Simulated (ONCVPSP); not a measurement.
**Pseudopotential generation for Bi**

System: bismuth (Bi, Z = 83), core [Kr] 4d10 4f14, reference valence 5s2 5p6 5d10 6s2 6p2 (an ion of charge +1), valence charge 23.
Method: ONCV potential, PBE, scalar-relativistic, made with ONCVPSP 4.0.1.

**Summary**

- outcome: generated, with a ghost state
- cutoffs needed: 56 Ha and 112 Ha (the cutoffs at which the residual kinetic energy of the hardest occupied pseudo-wave falls to 1 and 0.1 mHa per electron)
- ghost test: GHOST(-) flagged for s at -580.0 eV; GHOST(+) flagged for p at 118.7 eV
- largest excitation error: -280 meV (all-electron minus pseudo) for 5s1 5p6 5d10 6s2 6p3, out of 4 test configurations
- rms error of d²Exc/dni dnj: 4.26 mHa without and 0.87 mHa with the model core
- clearest signs, in the scattering phases, of states that the all-electron atom lacks: p near 4.4 Ha
- range over which the phases arctan(r R′/R) at the test radius agree within 0.05 rad (a looser test near the poles than one of phase shifts): s: over the whole range computed; p: up to about 4.0 Ha; d: over the whole range computed; f: not judged, local potential alone
- hardware: 1 CPU thread, shared host
- wall time: 5.8 s

**Remarks**

The potential has a bound ghost state, so it can't be used as it stands. Warnings of the program, in the generation or the tests: wellstate: negative energy specified for n= 6 l= 2.

**Input file**
```
# ATOM AND REFERENCE CONFIGURATION
# atsym  z   nc   nv     iexc    psfile
  Bi 83.00   10    5        4      upf
#
#   n    l    f
    1    0    2.00
    2    0    2.00
    2    1    6.00
    3    0    2.00
    3    1    6.00
    3    2   10.00
    4    0    2.00
    4    1    6.00
    4    2   10.00
    4    3   14.00
    5    0    2.00
    5    1    6.00
    5    2   10.00
    6    0    2.00
    6    1    2.00
#
# PSEUDOPOTENTIAL AND OPTIMIZATION
# lmax
    2
#
#   l,   rc,      ep,       ncon, nbas, qcut
    0    1.35    0.00    4    8   11.80
    1    1.20    0.00    4    7   13.10
    2    1.10    0.00    4    9    7.90
#
# LOCAL POTENTIAL
# lloc, lpopt,  rc(5),   dvloc0
    4    5    0.70    1.00
#
# VANDERBILT-KLEINMAN-BYLANDER PROJECTORs
# l, nproj, debl
    0    2    1.10
    1    2    2.10
    2    2    0.50
#
# MODEL CORE CHARGE
# icmod, fcfact, rcfact
    3    5.25    1.20
#
# LOG DERIVATIVE ANALYSIS
# epsh1, epsh2, depsh
   -8.00    5.00    0.04
#
# OUTPUT GRID
# rlmax, drl
    6.00    0.01
#
# TEST CONFIGURATIONS
# ncnf
    4
# nvcnf
#   n    l    f
    5
    5    0    2.00
    5    1    6.00
    5    2   10.00
    6    0    2.00
    6    1    3.00
#
    5
    5    0    2.00
    5    1    6.00
    5    2   10.00
    6    0    2.00
    6    1    1.00
#
    5
    5    0    2.00
    5    1    6.00
    5    2   10.00
    6    0    2.00
    6    1    0.00
#
    5
    5    0    1.00
    5    1    6.00
    5    2   10.00
    6    0    2.00
    6    1    3.00
#
```

Launched with:
```bash
oncvpsp.x < Bi.dat > Bi.out
```

**Log (extracts)**
```
ONCVPSP  (Optimized Norm-Conservinng Vanderbilt PSeudopotential)
scalar-relativistic version 4.0.1

#   n    l    f        energy (Ha)
    1    0    2.00    -3.3330554E+03
    2    0    2.00    -5.9909457E+02
    2    1    6.00    -5.1238174E+02
    3    0    2.00    -1.4484215E+02
    3    1    6.00    -1.2007609E+02
    3    2   10.00    -9.5241801E+01
    4    0    2.00    -3.3477326E+01
    4    1    6.00    -2.5365157E+01
    4    2   10.00    -1.6104200E+01
    4    3   14.00    -5.9074101E+00
    5    0    2.00    -6.0979191E+00
    5    1    6.00    -3.8219456E+00
    5    2   10.00    -1.2932538E+00
    6    0    2.00    -8.1253368E-01
    6    1    2.00    -4.2038539E-01

Reference configufation results
  iterations    23
  all-electron total energy (Ha)   -2.15304800D+04

Begin loop to  construct optimized pseudo wave functions
and semi-local pseudopoentials for all angular momenta

Calculating optimized projector #   1

 for l=   0

    Fraction of norm inside rc  0.961077
    Optimizing pswf for qcut=  11.81 a_B^-1,  ecut=  69.79 Ha
    Residual kinetic energy error=  6.64D-08 Ha

    Energy error per electron        Cutoff
         Ha          eV             Ha
         0.01000     0.27211       34.93
         0.00100     0.02721       43.38
         0.00010     0.00272       50.54
         0.00001     0.00027       56.74

Calculating optimized projector #   2

 for l=   0

    Fraction of norm inside rc  0.105063
    Optimizing pswf for qcut=  11.81 a_B^-1,  ecut=  69.79 Ha
    Residual kinetic energy error=  3.37D-08 Ha

    Energy error per electron        Cutoff
         Ha          eV             Ha
         0.01000     0.27211       32.40
         0.00100     0.02721       42.29
         0.00010     0.00272       50.52
         0.00001     0.00027       57.36

Calculating optimized projector #   1

 for l=   1

    Fraction of norm inside rc  0.804929
    Optimizing pswf for qcut=  13.11 a_B^-1,  ecut=  85.90 Ha
    Residual kinetic energy error=  3.27D-07 Ha

    Energy error per electron        Cutoff
         Ha          eV             Ha
         0.01000     0.27211       44.23
         0.00100     0.02721       55.82
         0.00010     0.00272       64.75
         0.00001     0.00027       72.67

Calculating optimized projector #   2

 for l=   1

    Fraction of norm inside rc  0.040871
    Optimizing pswf for qcut=  13.11 a_B^-1,  ecut=  85.90 Ha
    Residual kinetic energy error=  1.91D-08 Ha

    Energy error per electron        Cutoff
         Ha          eV             Ha
         0.01000     0.27211       33.09
         0.00100     0.02721       47.87
         0.00010     0.00272       59.27
         0.00001     0.00027       68.12

WARNING wellstate: negative energy specified for n= 6 l=  2
WARNING scattering state with energy  0.25000000
WARNING will be used for the first projector

   Wellstate for l =  2  n =  6
     eigenvalue =   0.2500
     asymptotic potential =   0.7500
     half-point radius =  3.6231

Calculating optimized projector #   1

 for l=   2

    Fraction of norm inside rc  0.435402
    Optimizing pswf for qcut=   7.88 a_B^-1,  ecut=  31.08 Ha
    Residual kinetic energy error=  4.01D-04 Ha

    Energy error per electron        Cutoff
         Ha          eV             Ha
         0.01000     0.27211       20.69
         0.00100     0.02721       25.94
         0.00010     0.00272      112.40
         0.00001     0.00027      245.11

Calculating optimized projector #   2

 for l=   2

    Fraction of norm inside rc  0.056100
    Optimizing pswf for qcut=   7.88 a_B^-1,  ecut=  31.08 Ha
    Residual kinetic energy error=  9.75D-05 Ha

    Energy error per electron        Cutoff
         Ha          eV             Ha
         0.01000     0.27211       17.39
         0.00100     0.02721       23.09
         0.00010     0.00272       31.52
         0.00001     0.00027      292.23

Construct Vanderbilt / Kleinmman-Bylander projectors

B matrix Hermiticity error, ll=   0
   1   2    1.4820E-03

  Orthonormal projector coefficients  3.2412E+01  3.3259E+00

B matrix Hermiticity error, ll=   1
   1   2    6.4370E-04

  Orthonormal projector coefficients  2.9318E+01  2.8535E+00

B matrix Hermiticity error, ll=   2
   1   2    2.2826E-04

  Orthonormal projector coefficients  1.8342E+01  3.8676E+00

Model core correction analysis
  based on d2Exc/dn_idn_j

d2excae - all-electron derivatives

   -3.180643D-02   -2.741786D-02   -1.686130D-02   -2.524099D-03
   -1.554482D-03
   -2.741791D-02   -2.674550D-02   -1.980038D-02   -3.334940D-03
   -1.573390D-03
   -1.686136D-02   -1.980041D-02   -2.042322D-02   -9.051132D-03
   -4.156989D-03
   -2.524048D-03   -3.334772D-03   -9.050681D-03   -2.462915D-02
   -2.050822D-02
   -1.554483D-03   -1.573312D-03   -4.156413D-03   -2.050689D-02
   -2.575666D-02

d2excps - pseudofunction derivatives with no core correction

   -4.673238D-02   -3.574280D-02   -2.093082D-02   -4.619293D-03
   -2.384499D-03
   -3.574357D-02   -3.230138D-02   -2.243335D-02   -4.398083D-03
   -2.095834D-03
   -2.093134D-02   -2.243348D-02   -2.151172D-02   -9.593597D-03
   -4.415453D-03
   -4.619553D-03   -4.397947D-03   -9.593140D-03   -2.493655D-02
   -2.061920D-02
   -2.384616D-03   -2.095780D-03   -4.414876D-03   -2.061787D-02
   -2.580886D-02

rms 2nd derivative error    4.262669E-03

rmatch, rhocmatch    0.6972   32.9546

Teter function model core charge with specified parameters

d2excps - pseudofunction derivatives with core correction

   -3.364414D-02   -2.911385D-02   -1.811193D-02   -2.895732D-03
   -1.726016D-03
   -2.911392D-02   -2.853635D-02   -2.092700D-02   -3.580250D-03
   -1.720307D-03
   -1.811204D-02   -2.092707D-02   -2.100816D-02   -9.228169D-03
   -4.246884D-03
   -2.895701D-03   -3.580084D-03   -9.227712D-03   -2.470268D-02
   -2.053852D-02
   -1.726031D-03   -1.720237D-03   -4.246307D-03   -2.053720D-02
   -2.577401D-02

rms 2nd derivative error    8.702006E-04

Pseudoatom total energy -215.281572

Diagnostic tests using Vanderbilt-Kleinman-Bylander pseudopotentials
  1 or more projectors used as specified by nproj input data

   l    rcore       rmatch      e in        delta e   norm test  slope test

   0   1.3543540   1.3954751  -6.0979191   0.0000233   1.0003838   1.0003626
   0   1.3543540   1.3954751  -0.8125337   0.0000194   1.0000843   1.0000613

   1   1.2016350   1.2381193  -3.8219456  -0.0000414   1.0002690   1.0002973
   1   1.2016350   1.2381193  -0.4203854   0.0000174   1.0001118   1.0001290

   2   1.1050981   1.1386513  -1.2932538   0.0000221   1.0001909   1.0002490
   2   1.1050981   1.1386513   0.2500000   0.0000497   1.0005179   1.0005179

 Testing for bound ghosts
   n   l    E NL Schr. Eq   E Basis Diag.   E Cutoff

       0                      -21.314830    144.50  WARNING - GHOST(-)
   1   0       -6.097896       -6.097892    144.50
   2   0       -0.812514       -0.780587    144.50

   2   1       -3.821987       -3.821965    154.61
   3   1       -0.420368       -0.194878    154.61

   3   2       -1.293232       -1.286119    362.17

 Testing for highly-localized positive-energy ghosts
       l    <radius>/rc     E Basis Diag.   E Cutoff

       1        0.320933        4.363480    154.61  WARNING - GHOST(+)

Test configuration 0

   n   l     f        eae           eps        diff
   1   0  2.0000-3333.05543613
   2   0  2.0000 -599.09456519
   2   1  6.0000 -512.38174460
   3   0  2.0000 -144.84215052
   3   1  6.0000 -120.07608831
   3   2 10.0000  -95.24180094
   4   0  2.0000  -33.47732570
   4   1  6.0000  -25.36515734
   4   2 10.0000  -16.10420016
   4   3 14.0000   -5.90741012
   5   0  2.0000   -6.09791913   -6.09789580    2.33D-05
   5   1  6.0000   -3.82194559   -3.82198697   -4.14D-05
   5   2 10.0000   -1.29325378   -1.29323173    2.21D-05
   6   0  2.0000   -0.81253368   -0.81251431    1.94D-05
   6   1  2.0000   -0.42038539   -0.42036798    1.74D-05

    Total energies and differences
      AE_ref= -2.15304800D+04  AE_tst= -2.15304800D+04  dif=  0.00D+00
      PS_ref= -2.15281572D+02  PS_tst= -2.15281572D+02  dif= -1.14D-13
      PSP excitation error=  1.14D-13

Test configuration 1

   n   l     f        eae           eps        diff
   1   0  2.0000-3332.75421798
   2   0  2.0000 -598.79428078
   2   1  6.0000 -512.08138403
   3   0  2.0000 -144.54214705
   3   1  6.0000 -119.77607724
   3   2 10.0000  -94.94182022
   4   0  2.0000  -33.17748489
   4   1  6.0000  -25.06533529
   4   2 10.0000  -15.80441584
   4   3 14.0000   -5.60767186
   5   0  2.0000   -5.79868576   -5.79860859    7.72D-05
   5   1  6.0000   -3.52272823   -3.52275813   -2.99D-05
   5   2 10.0000   -0.99525491   -0.99523546    1.94D-05
   6   0  2.0000   -0.53201880   -0.53200174    1.71D-05
   6   1  3.0000   -0.16798113   -0.16797066    1.05D-05

    Total energies and differences
      AE_ref= -2.15304800D+04  AE_tst= -2.15307709D+04  dif= -2.91D-01
      PS_ref= -2.15281572D+02  PS_tst= -2.15572495D+02  dif= -2.91D-01
      PSP excitation error=  1.21D-04

Test configuration 2

   n   l     f        eae           eps        diff
   1   0  2.0000-3333.40610918
   2   0  2.0000 -599.44336830
   2   1  6.0000 -512.73069052
   3   0  2.0000 -145.19035973
   3   1  6.0000 -120.42431021
   3   2 10.0000  -95.58997175
   4   0  2.0000  -33.82515042
   4   1  6.0000  -25.71293290
   4   2 10.0000  -16.45189017
   4   3 14.0000   -6.25499593
   5   0  2.0000   -6.44427639   -6.44441057   -1.34D-04
   5   1  6.0000   -4.16807317   -4.16815540   -8.22D-05
   5   2 10.0000   -1.63658387   -1.63655956    2.43D-05
   6   0  2.0000   -1.12842244   -1.12840825    1.42D-05
   6   1  1.0000   -0.70538934   -0.70536502    2.43D-05

    Total energies and differences
      AE_ref= -2.15304800D+04  AE_tst= -2.15299197D+04  dif=  5.60D-01
      PS_ref= -2.15281572D+02  PS_tst= -2.14720993D+02  dif=  5.61D-01
      PSP excitation error= -2.49D-04

Test configuration 3

   n   l     f        eae           eps        diff
   1   0  2.0000-3333.79630808
   2   0  2.0000 -599.83066026
   2   1  6.0000 -513.11819751
   3   0  2.0000 -145.57669255
   3   1  6.0000 -120.81066066
   3   2 10.0000  -95.97625210
   4   0  2.0000  -34.21082918
   4   1  6.0000  -26.09852509
   4   2 10.0000  -16.83734096
   4   3 14.0000   -6.64027407
   5   0  2.0000   -6.82744064   -6.82785931   -4.19D-04
   5   1  6.0000   -4.55066436   -4.55082397   -1.60D-04
   5   2 10.0000   -2.01443891   -2.01441229    2.66D-05
   6   0  2.0000   -1.46991859   -1.46991855    4.40D-08

    Total energies and differences
      AE_ref= -2.15304800D+04  AE_tst= -2.15290619D+04  dif=  1.42D+00
      PS_ref= -2.15281572D+02  PS_tst= -2.13862760D+02  dif=  1.42D+00
      PSP excitation error= -6.44D-04

Test configuration 4

   n   l     f        eae           eps        diff
   1   0  2.0000-3333.50494051
   2   0  2.0000 -599.51483557
   2   1  6.0000 -512.80278058
   3   0  2.0000 -145.25288821
   3   1  6.0000 -120.48677755
   3   2 10.0000  -95.65233694
   4   0  2.0000  -33.88102774
   4   1  6.0000  -25.76723797
   4   2 10.0000  -16.50355174
   4   3 14.0000   -6.30157954
   5   0  1.0000   -6.41555981   -6.42661514   -1.11D-02
   5   1  6.0000   -4.10843499   -4.11188234   -3.45D-03
   5   2 10.0000   -1.51613205   -1.51597830    1.54D-04
   6   0  2.0000   -0.90313730   -0.90382808   -6.91D-04
   6   1  3.0000   -0.47346846   -0.47356789   -9.94D-05

    Total energies and differences
      AE_ref= -2.15304800D+04  AE_tst= -2.15246750D+04  dif=  5.81D+00
      PS_ref= -2.15281572D+02  PS_tst= -2.09466223D+02  dif=  5.82D+00
      PSP excitation error= -1.03D-02
```

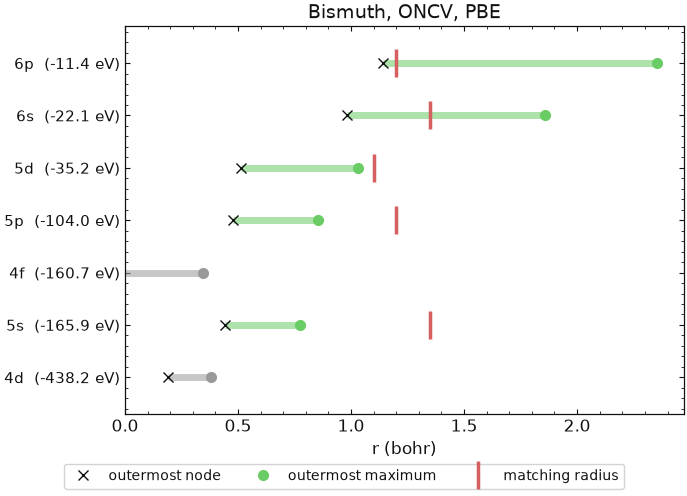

Fig. 1: Outer shells of the all-electron reference atom: each bar runs from the outermost node (or the nucleus) to the outermost maximum of u(r); the tick is the radius chosen for the pseudo-wave. Shells without a tick have no pseudo-wave of their own. Levels, nodes and maxima are from ld1.x, scalar-relativistic.

- Radii against the shells: 5s: 1.35 bohr, outside the maximum; 5p: 1.20 bohr, outside the maximum; 5d: 1.10 bohr, outside the maximum; 6s: 1.35 bohr, between node and maximum; 6p: 1.20 bohr, between node and maximum.

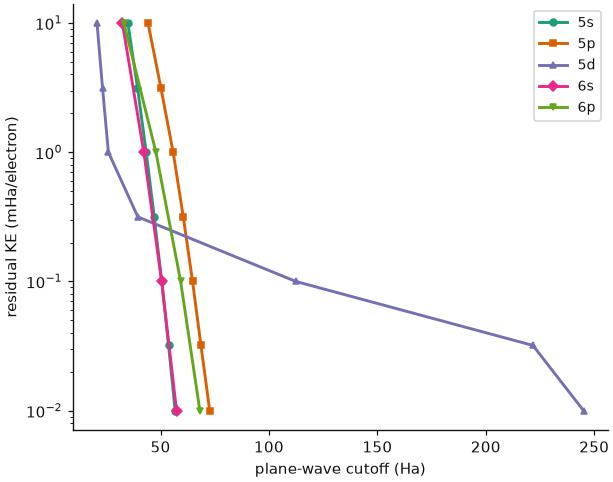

Fig. 2: Residual kinetic energy of the pseudo-waves (the first of each channel, and further valence shells) beyond the plane-wave cutoff, as the generator prints it.

- Hardest wave at 1 mHa per electron: 5p, with rc = 1.20 bohr and qcut = 13.1 1/bohr. The optimisation minimises, but can't always remove, the kinetic energy above qcut²/2 = 85.8 Ha, and a larger rc would as a rule soften the wave at some cost in transferability.
- Cutoffs for 1 mHa per electron: 5p: 56 Ha; 6p: 48 Ha; 5s: 43 Ha; 6s: 42 Ha; 5d: 26 Ha.
- Cutoffs for the occupied states: 56 Ha for 1 mHa and 112 Ha for 0.1 mHa per electron. The first is set by 5p. The potential isn't sound: its ghost test gives GHOST(-) flagged for s at -580.0 eV; GHOST(+) flagged for p at 118.7 eV.

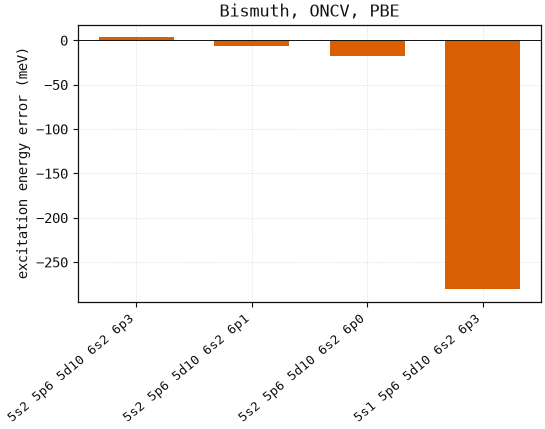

Fig. 3: Errors, all-electron minus pseudo, of the energies of valence configurations relative to the unpolarised reference 5s2 5p6 5d10 6s2 6p2.

- Worst configuration: 5s1 5p6 5d10 6s2 6p3 (charge +1): the error is -280 meV on an all-electron energy of +157.96 eV relative to the reference, or 0.18 %.
- Errors in meV: 5s2 5p6 5d10 6s2 6p3: +3.3; 5s2 5p6 5d10 6s2 6p1: -6.8; 5s2 5p6 5d10 6s2 6p0: -18; 5s1 5p6 5d10 6s2 6p3: -280.
- Configurations within 10 meV and within 50 meV: 2 and 3 of 4.

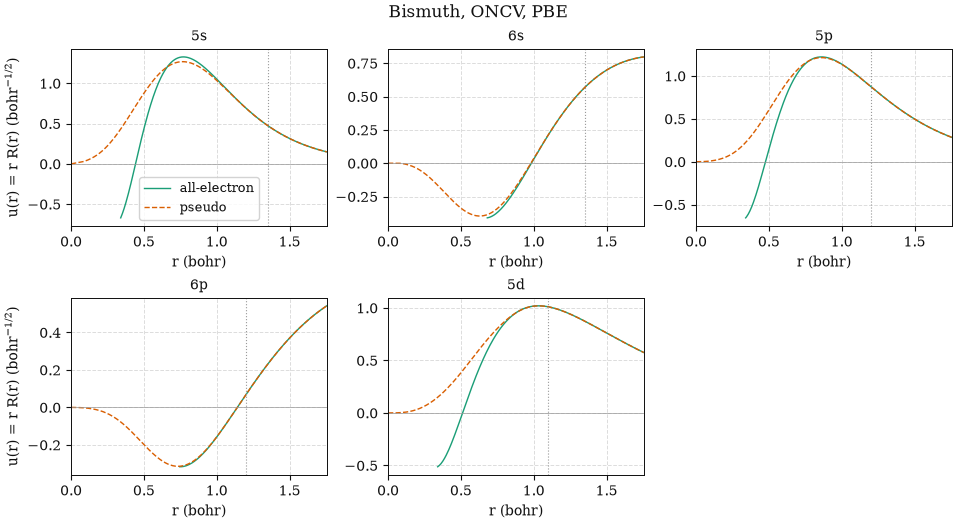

Fig. 4: All-electron valence functions (solid) with their pseudo partners (dashed). Dotted lines mark the matching radii. The innermost oscillations of some all-electron curves aren't drawn. Pseudo-waves: 5s has no node; 6s has a node at about 1.0 bohr; 5p has no node; 6p has a node at about 1.1 bohr; 5d has no node. A node in 6s and 6p is expected, since a lower shell of the same l is also in the valence and the two must stay orthogonal.
